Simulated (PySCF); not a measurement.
**NMR shielding calculation of C11H9N**

System: C11H9N.
Method: GIAO wB97X-D/pcSseg-1 NMR shielding, non-relativistic, gas phase (PySCF 2.14.0).

The geometry comes from this level: PBE0-D3(BJ)/def2-SVP. Figures and captions count atoms from 1; the log counts them from 0 in places.

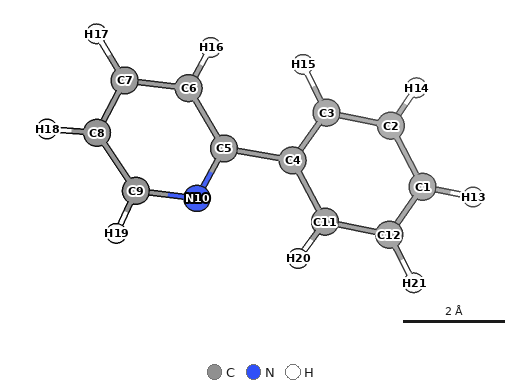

Figure 1. The input geometry (ball-and-stick view, seen at a tilt; atoms are numbered from 1 in the order of the input). Bond lengths as drawn: C–C 1.39 to 1.49 Å, C–H 1.09 to 1.10 Å and C–N 1.33 to 1.34 Å.

The input
```
{"job": {"kind": "nmr", "xc": "wB97X-D", "basis": "pcSseg-1", "pop": false}, "charge": 0, "multiplicity": 1}
C      3.525447    -0.322224     0.078952
C      2.954365     0.936899     0.257093
C      1.571000     1.089778     0.229364
C      0.730144    -0.013149     0.022862
C     -0.750054     0.106486    -0.012311
C     -1.411792     1.331203     0.172475
C     -2.800181     1.368106     0.127241
C     -3.502097     0.187724    -0.100521
C     -2.761336    -0.980910    -0.272621
N     -1.437232    -1.021239    -0.230042
C      1.317805    -1.274113    -0.156091
C      2.699670    -1.427061    -0.128058
H      4.611368    -0.441347     0.101076
H      3.591249     1.809754     0.419194
H      1.152413     2.087587     0.371016
H     -0.851711     2.249082     0.351032
H     -3.328992     2.313842     0.269365
H     -4.592704     0.168601    -0.144320
H     -3.270625    -1.934897    -0.454356
H      0.654715    -2.125307    -0.316813
H      3.137320    -2.418394    -0.269227
```

The first line tells a small driver script what to run in PySCF; the rest is the geometry in Å.

The program's output
```
coarse grid: 18592 points
cycle   1  E = -478.9808980694  dE =  2.722e+00  |g| = 3.859e-01  |ddm| = 4.771e+00
cycle   2  E = -479.0054252268  dE = -2.453e-02  |g| = 3.289e-01  |ddm| = 1.135e+00
cycle   3  E = -479.0266171765  dE = -2.119e-02  |g| = 7.299e-02  |ddm| = 4.282e-01
cycle   4  E = -479.0277035847  dE = -1.086e-03  |g| = 3.335e-02  |ddm| = 1.125e-01
cycle   5  E = -479.0279728713  dE = -2.693e-04  |g| = 6.323e-03  |ddm| = 5.205e-02
cycle   6  E = -479.0279846099  dE = -1.174e-05  |g| = 2.299e-03  |ddm| = 1.115e-02
cycle   7  E = -479.0279863082  dE = -1.698e-06  |g| = 8.282e-04  |ddm| = 3.831e-03
final grid: 182632 points
cycle   8  E = -479.1064119440  dE = -1.972e-04  |g| = 4.877e-03  |ddm| = 7.780e-02
cycle   9  E = -479.1064140994  dE = -2.155e-06  |g| = 4.685e-03  |ddm| = 1.267e-02
cycle  10  E = -479.1064184258  dE = -4.326e-06  |g| = 8.674e-04  |ddm| = 5.506e-03
cycle  11  E = -479.1064185695  dE = -1.437e-07  |g| = 4.291e-04  |ddm| = 1.775e-03
cycle  12  E = -479.1064186160  dE = -4.649e-08  |g| = 6.851e-05  |ddm| = 5.747e-04
cycle  13  E = -479.1064186173  dE = -1.319e-09  |g| = 2.820e-05  |ddm| = 1.137e-04
cycle  14  E = -479.1064186176  dE = -2.731e-10  |g| = 7.604e-06  |ddm| = 6.572e-05
```

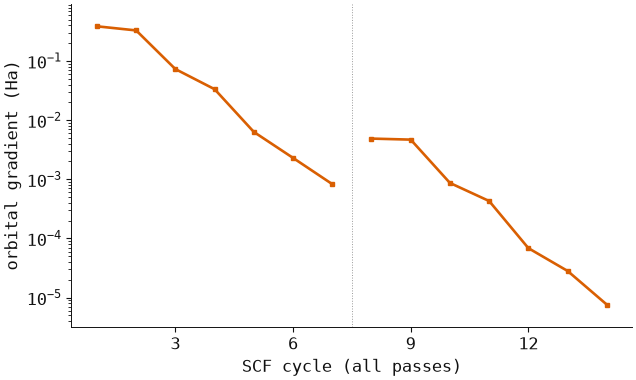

Figure 2. Convergence of the self-consistent field: orbital gradient against the SCF cycle. The dotted line marks the change from a coarse to the final integration grid. The first 7 cycles use a coarse grid, the final grid takes over at cycle 8, and the field converges after 14 cycles in all.

```
converged SCF energy = -479.1064186176

GIAO shielding tensors (ppm)
atom      isotropic    diamagn.    paramagn.     s11        s22        s33       span
  0 C       47.935     254.970    -207.035    -65.481     34.885    174.401    239.882
  1 C       50.373     253.520    -203.147    -62.704     39.563    174.259    236.963
  2 C       54.503     252.676    -198.174    -52.401     39.887    176.022    228.423
  3 C       42.168     259.117    -216.949    -57.856     20.777    163.584    221.440
  4 C       23.743     249.876    -226.133    -80.438      7.955    143.712    224.151
  5 C       61.968     258.833    -196.865    -47.183     53.860    179.227    226.410
  6 C       40.828     252.553    -211.725    -77.370     22.401    177.453    254.822
  7 C       56.765     260.069    -203.304    -57.170     52.816    174.648    231.818
  8 C       28.149     248.337    -220.187    -84.139     25.758    142.828    226.967
  9 N      -80.983     331.747    -412.729   -383.720   -156.775    297.547    681.268
 10 C       49.546     247.369    -197.823    -58.227     24.335    182.529    240.756
 11 C       49.113     254.915    -205.803    -63.711     36.703    174.347    238.058
 12 H       23.879      27.771      -3.892     20.692     24.319     26.626      5.934
 13 H       23.840      29.049      -5.209     20.206     24.379     26.936      6.729
 14 H       23.222      34.443     -11.221     17.889     23.191     28.585     10.696
 15 H       23.335      35.050     -11.716     17.866     22.685     29.452     11.586
 16 H       23.547      29.298      -5.751     20.173     23.628     26.841      6.668
 17 H       24.226      28.496      -4.270     21.616     23.998     27.063      5.448
 18 H       22.544      29.127      -6.583     18.158     23.029     26.444      8.286
 19 H       21.955      32.906     -10.951     15.929     22.508     27.429     11.500
 20 H       23.740      29.047      -5.307     20.124     24.278     26.819      6.694
```

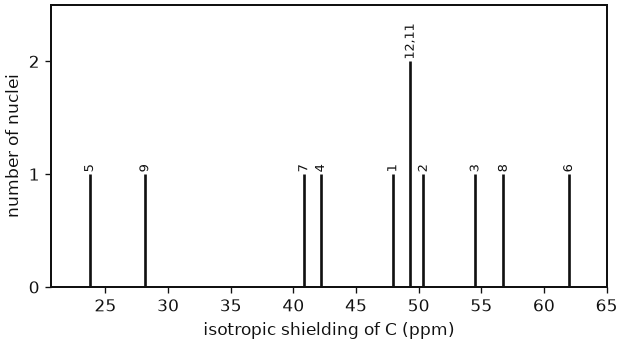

Figure 3. Isotropic shieldings of the carbon nuclei in this fixed geometry, labelled by atom number; shielding grows to the right, so chemical shift grows to the left. The least shielded is C5 (23.7 ppm), the most shielded C6 (62.0 ppm).

Key numbers

- outcome: converged
- total energy: −479.106419 hartree
- HOMO: −8.37 eV
- LUMO: 0.26 eV
- dipole moment: 1.84 D
- isotropic shielding, C: 23.7 to 62.0 ppm
- isotropic shielding, N: −81.0 ppm
- isotropic shielding, H: 22.0 to 24.2 ppm
- hardware: 8 threads of AMD EPYC (Zen 4), 64 GiB of memory available, shared host
- wall time: 30 s (CPU time 2 min)
- peak memory: 3.2 GiB
